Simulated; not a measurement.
# Bands of SnO₂ along high-symmetry lines

A single layer of SnO₂ with a hexagonal cell, 2.0 Å from its lowest to its highest nuclei, a = 3.191 Å in the plane. These bands were taken from a PBEsol calculation by the program (a plane-wave cutoff of 420 eV and 9 × 9 × 1 k-points). Dots are the computed points. Zero is the top of the valence band.

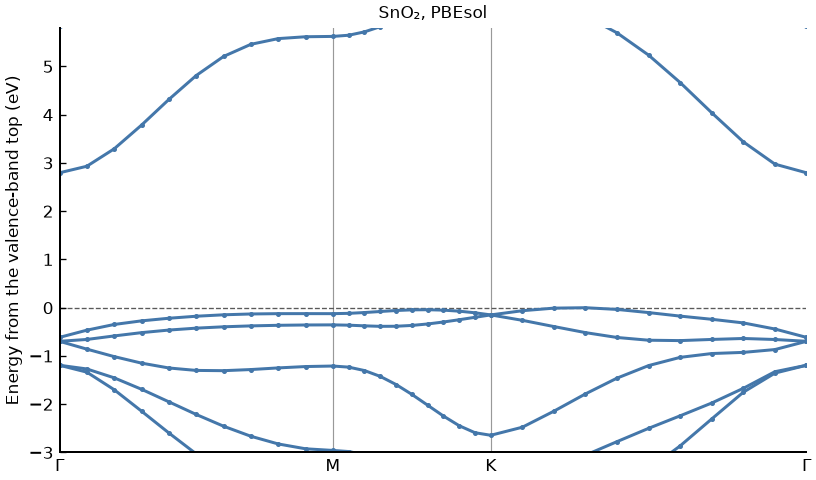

On the lines shown, the highest filled state is between K and Γ (about 30 % of the way from K), the lowest empty one at Γ. That makes an indirect gap of 2.80 eV. Vertical transitions start at 3.40 eV, between Γ and M (about 10 % of the way from Γ). PBEsol as a rule gives too small a gap, so the measured one is probably larger. Spin–orbit coupling is left out.

Cost of the run (SCF and bands, PBEsol, SnO2, 3 atoms, k-mesh 9×9×1, cutoff 420 eV): 2.4 s of wall time on 4 threads of Arm Neoverse V1, shared host.
